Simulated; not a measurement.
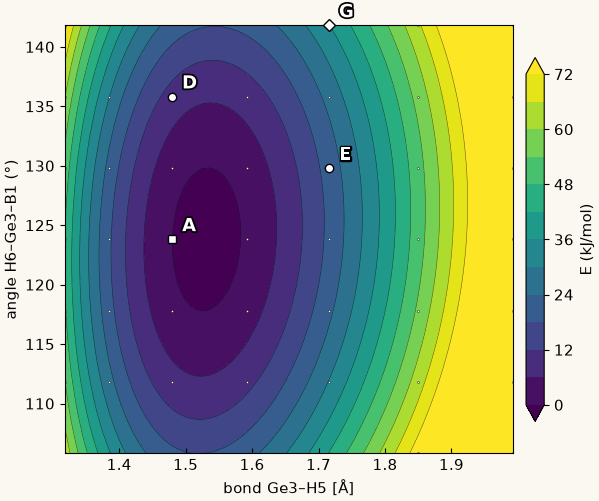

BGeH₃S, SMILES [BH]1[S][GeH2]1. Two internal coordinates are moved rigidly from the geometry relaxed at PBE0-D4/def2-TZVP, all others fixed. Coordinates scanned: (1) bond Ge3–H5; (2) angle H6–Ge3–B1. The grid has 7 × 7 points. Points are written as (first, second). All energies are given in kJ/mol relative to the lowest grid point. Method: RKS r2SCAN-D4/def2-TZVPP.

In the figure: filled contours, dots at the grid points, one colour for all values above the top of the scale, lettered points. Between grid points the surface is interpolated.

> Is G the lowest point of the computed grid?

No. G lies 36 kJ/mol above the lowest grid point, which is at (1.480 Å, 123.8°).

> What kind of point is each of A, E: minimum, saddle, maximum or slope?

A: minimum; E: on a slope. (In these two coordinates alone; a stationary point may lie a little off the grid point.)

Time and hardware: 49 timed runs behind this (r2SCAN-D4/def2-TZVPP; inputs of 6 atoms) needed 1.3 to 1.6 s of wall time each (median 1.4 s), on 2 threads (processor not recorded). The program was a development build.
